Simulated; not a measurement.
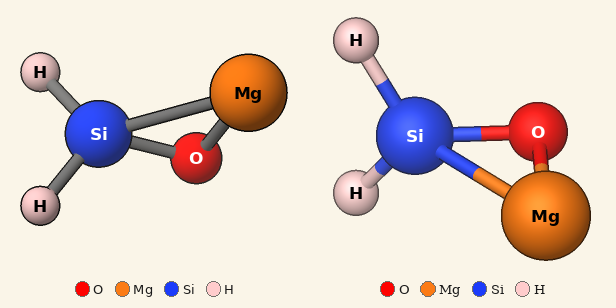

Both panels show the same species.

The geometry was computed by an optimisation with PBE0-D4/def2-TZVP. No frequency run is at hand to confirm it as a minimum.

Description:

The molecule is H₂MgOSi. Its SMILES string is `[O]1[Mg][SiH2]1`. Among its groups: Si–H bond, Si–O bond. This geometry has Cs symmetry.

Cost: the PBE0-D4/def2-TZVP relaxation behind this (5 atoms in its input) took 9 s (wall time) on 2 threads of Intel Xeon Platinum 8488C. The host was shared with other jobs. The program was a development build.
